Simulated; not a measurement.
**triplet CH2NP: levels of theory compared**

Aim: a comparison of 6 runs (U-wB97X/STO-3G, UBLYP/STO-3G, UCAM-B3LYP/STO-3G, UPBE0/STO-3G, UMP2/STO-3G, UCCSDT/STO-3G) of triplet CH2NP. 

The calculation is run with an electronic-structure code.

79 further runs of the same task are left out: 14 that didn't finish, 65 set aside as unsound or not needed.

## (1) Starting point

CH2NP has 5 atoms, charge 0, and is taken as a triplet. SMILES of the parent species: `NC#P`. The shape is that of a GFN2-xTB optimisation. That shape belongs to the parent species and isn't relaxed for this state.

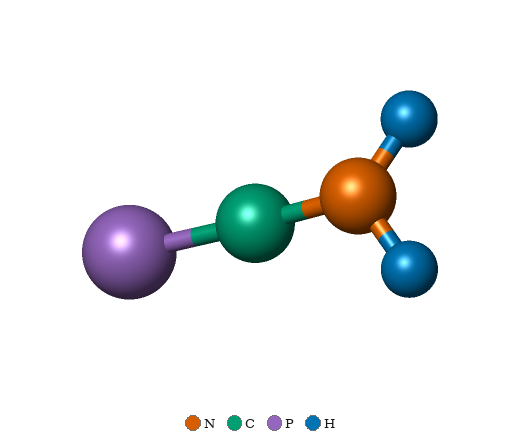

Viewed from a chosen angle; nitrogen orange, carbon teal, phosphorus purple, hydrogen blue.

## (2) A single-point energy at U-wB97X/STO-3G (run 1)

File molecule.yaml:

```yaml
crystal:
  periodic: [false, false, false]
  atoms:
    - symbol: "N"
      position_ang: [-0.249690, 0.478770, -0.377010]
    - symbol: C
      position_ang: [0.394120, -0.479830, 0.270960]
    - symbol: P
      position_ang: [1.223400, -1.594860, 0.975620]
    - symbol: H
      position_ang: [-1.046290, 0.213630, -0.939020]
    - symbol: H
      position_ang: [-0.321530, 1.382290, 0.069440]
basis:
  gaussian:
    orbitals: STO-3G
magnetization:
  spin_polarized: true
  initial_magnetization: 2
hamiltonian:
  xc: {name: wB97X}
accuracy: high
```

Run with:

```sh
$ dft run molecule.yaml --threads 1 --pin off --max-ram 2610MiB --events-out events.jsonl --progress --plain --runs-dir runs
```

The program printed:

```text
Warning: RAYON_NUM_THREADS=1 ignored (pool sized by the plan → 1); use --threads N
Functional definition: wB97X
  name "wB97X"
  parameter omega = 0.3/bohr
  parameter cx = 0.157706
  parameter cx1 = 0.726479
  parameter cx2 = 1.04760
  parameter cx3 = -5.70635
  parameter cx4 = 13.2794
  parameter css1 = -4.33879
  parameter css2 = 18.2308
  parameter css3 = -31.7430
  parameter css4 = 17.2901
  parameter cos1 = 2.37031
  parameter cos2 = -11.3995
  parameter cos3 = 6.58405
  parameter cos4 = -3.78132
  exchange = spin_sum(e_x_unif_sr(omega)*poly(b97_u_x, 1 - cx, cx1, cx2, cx3, cx4)) + cx*exact_x_sr(omega)
      + exact_x_lr(omega)
  correlation = spin_sum(e_c_pw_same_spin*poly(b97_u_same, 1, css1, css2, css3, css4))
      + integral(e_c_pw_opposite_spin*poly(b97_u_opposite, 1, cos1, cos2, cos3, cos4))
372 factors; integrals over basis functions are off by at most 1.2e-8 eV
146 factors; integrals over basis functions are off by at most 1.0e-9 eV
mean field evaluation 1: about -11703.0179 eV, gradient 7.4e0 eV
mean field evaluation 2: about -11703.4240 eV, gradient 4.6e0 eV
mean field evaluation 4: about -11703.5584 eV, gradient 3.8e-1 eV
mean field evaluation 8: about -11703.5434 eV, gradient 2.8e-2 eV
mean field evaluation 16: about -11703.5434 eV, gradient 5.9e-4 eV
mean field evaluation 32: about -11703.5643 eV, gradient 1.1e-1 eV
mean field -11703.56507985 eV, -430.0980837230 hartree, gradient 3.2e-8 eV, S^2 2.005730; 4 other end points of the search recorded, 0 dependent functions left out
reference -11703.56507842 eV, -430.0980836706 hartree; 16, 14 occupied and 5, 7 virtual orbitals, 372 factors
Total energy: -11703.56507842 eV, -430.0980836706 hartree
```

Run time: 19 s. Hardware: 1 thread of Arm Neoverse V2, shared host; peak memory 0.4 GiB.

## (3) A single-point energy at UBLYP/STO-3G (run 2)

File run.yaml:

```yaml
crystal:
  periodic: [false, false, false]
  atoms:
    - {symbol: "N", position_ang: [-0.249690, 0.478770, -0.377010]}
    - {symbol: C, position_ang: [0.394120, -0.479830, 0.270960]}
    - {symbol: P, position_ang: [1.223400, -1.594860, 0.975620]}
    - {symbol: H, position_ang: [-1.046290, 0.213630, -0.939020]}
    - {symbol: H, position_ang: [-0.321530, 1.382290, 0.069440]}
basis:
  gaussian:
    orbitals: STO-3G
magnetization:
  spin_polarized: true
  initial_magnetization: 2
hamiltonian:
  xc: {name: BLYP}
accuracy: high
```

Run with:

```sh
$ dft run run.yaml --threads 1 --pin off --max-ram 2610MiB --events-out events.jsonl --progress --plain --runs-dir runs
```

The program printed:

```text
Warning: RAYON_NUM_THREADS=1 ignored (pool sized by the plan → 1); use --threads N
Functional definition: BLYP
  name "BLYP"
  parameter beta = 0.0042
  parameter a = 0.04918
  parameter b = 0.132
  parameter c = 0.2533
  parameter d = 0.349
  exchange = b88_x(beta = beta)
  correlation = lyp_c(a = a, b = b, c = c, d = d)
372 factors; integrals over basis functions are off by at most 1.2e-8 eV
mean field evaluation 1: about -11701.1612 eV, gradient 1.1e1 eV
mean field evaluation 2: about -11697.1129 eV, gradient 2.5e1 eV
mean field evaluation 4: about -11701.9665 eV, gradient 1.9e0 eV
mean field evaluation 8: about -11701.9506 eV, gradient 2.7e-2 eV
mean field evaluation 16: about -11701.9580 eV, gradient 9.5e-1 eV
mean field evaluation 32: about -11701.9147 eV, gradient 2.7e0 eV
mean field -11701.96814754 eV, -430.0393975434 hartree, gradient 2.6e-8 eV, S^2 2.002058; 8 other end points of the search recorded, 0 dependent functions left out
reference -11701.96818452 eV, -430.0393989023 hartree; 16, 14 occupied and 5, 7 virtual orbitals, 372 factors
Total energy: -11701.96818452 eV, -430.0393989023 hartree
```

Wall time 3.9 s (1 thread of Arm Neoverse V2, shared host); peak memory 0.13 GiB.

Run 3 isn't shown in full; the table further down has it.

## (4) The energy at UPBE0/STO-3G (run 4)

File in.yaml:

```yaml
crystal:
  periodic: [false, false, false]
  atoms:
    - {symbol: "N", position_ang: [-0.249690, 0.478770, -0.377010]}
    - {symbol: C, position_ang: [0.394120, -0.479830, 0.270960]}
    - {symbol: P, position_ang: [1.223400, -1.594860, 0.975620]}
    - {symbol: H, position_ang: [-1.046290, 0.213630, -0.939020]}
    - {symbol: H, position_ang: [-0.321530, 1.382290, 0.069440]}
basis:
  gaussian: {orbitals: STO-3G}
magnetization: {spin_polarized: true, initial_magnetization: 2}
hamiltonian: {xc: {name: PBE0}}
accuracy: high
```

Run with:

```sh
$ dft run in.yaml --threads 1 --pin off --max-ram 2610MiB --events-out events.jsonl --progress --plain --runs-dir runs
```

The program printed:

```text
Warning: RAYON_NUM_THREADS=1 ignored (pool sized by the plan → 1); use --threads N
Functional definition: PBE0
  name "PBE0"
  parameter a = 0.25
  parameter kappa = 0.804
  parameter beta = 0.06672455060314922
  exchange = (1 - a)*pbe_x(kappa = kappa, mu = beta*pi^2/3) + a*exact_x
  correlation = pbe_c(beta = beta)
372 factors; integrals over basis functions are off by at most 1.2e-8 eV
mean field evaluation 1: about -11697.6446 eV, gradient 8.0e0 eV
mean field evaluation 2: about -11697.5313 eV, gradient 1.0e1 eV
mean field evaluation 4: about -11698.1433 eV, gradient 6.2e-1 eV
mean field evaluation 8: about -11698.1395 eV, gradient 6.5e-3 eV
mean field evaluation 16: about -11698.1864 eV, gradient 8.0e-1 eV
mean field evaluation 32: about -11698.1897 eV, gradient 2.8e-2 eV
mean field -11698.18998945 eV, -429.9005527942 hartree, gradient 3.0e-8 eV, S^2 2.005793; 4 other end points of the search recorded, 0 dependent functions left out
reference -11698.18999084 eV, -429.9005528452 hartree; 16, 14 occupied and 5, 7 virtual orbitals, 372 factors
Total energy: -11698.18999084 eV, -429.9005528452 hartree
```

It took 3.9 s on 1 thread of Arm Neoverse V2, shared host; peak memory 0.13 GiB.

Run 5 isn't shown in full; the table further down has it.

## (5) A single-point energy at UCCSDT/STO-3G (run 6)

File job.yaml:

```yaml
crystal:
  periodic: [false, false, false]
  atoms:
    - {symbol: "N", position_ang: [-0.249690, 0.478770, -0.377010]}
    - {symbol: C, position_ang: [0.394120, -0.479830, 0.270960]}
    - {symbol: P, position_ang: [1.223400, -1.594860, 0.975620]}
    - {symbol: H, position_ang: [-1.046290, 0.213630, -0.939020]}
    - {symbol: H, position_ang: [-0.321530, 1.382290, 0.069440]}
basis:
  gaussian: {orbitals: STO-3G}
magnetization: {spin_polarized: true, initial_magnetization: 2}
correlation: {method: ccsdt, frozen_orbitals: {C: 1, H: 0, "N": 1, P: 5}}
accuracy: high
scf: {omitted_lower_state_checks: [cluster_reference, increment]}
```

Run with:

```sh
$ dft run job.yaml --threads 1 --pin off --max-ram 2610MiB --events-out events.jsonl --progress --plain --runs-dir runs
```

The program printed:

```text
Warning: RAYON_NUM_THREADS=1 ignored (pool sized by the plan → 1); use --threads N
[... 15 lines left out ...]
7 core orbitals not correlated: weight in the atoms' cores, before any rotation towards them, 1.000 or more for the frozen orbitals, at most 0.000 for the correlated occupied ones
[... 83 lines left out ...]
Total energy: -11678.10036120 eV, -429.1622725734 hartree
Checks for a lower state left out: cluster_reference, increment
```

It took 2.5 s on 1 thread of Arm Neoverse V2, shared host.

## (6) The series

```tsv
run	level	frozen core orbitals	energy (Eh)	⟨S²⟩	wall time
1	U-wB97X/STO-3G	–	-430.098084	2.006	19 s
2	UBLYP/STO-3G	–	-430.039399	2.002	3.9 s
3	UCAM-B3LYP/STO-3G	–	-430.046098	2.006	4.5 s
4	UPBE0/STO-3G	–	-429.900553	2.006	3.9 s
5	UMP2/STO-3G	7	-429.123440	2.134	0.46 s
6	UCCSDT/STO-3G	7	-429.162273	2.134	2.5 s
```

## (7) Summary of results

```
                                          quantity          value
                               run 6: total energy  -429.16227 Eh
run 6: correlation energy (7 core orbitals frozen)     -145.6 mEh
          run 6: ⟨S²⟩ of the reference determinant          2.134
                              run 6: T1 diagnostic          0.122
```

In words: Totals of different functionals can't be ranked against each other. In runs 1, 2, 3, 4, 5, 6 the basis is minimal, so the values are rough. Spin contamination of the reference: run 5 ⟨S²⟩ = 2.13, run 6 ⟨S²⟩ = 2.13. All runs together took 34 s, the longest 19 s.
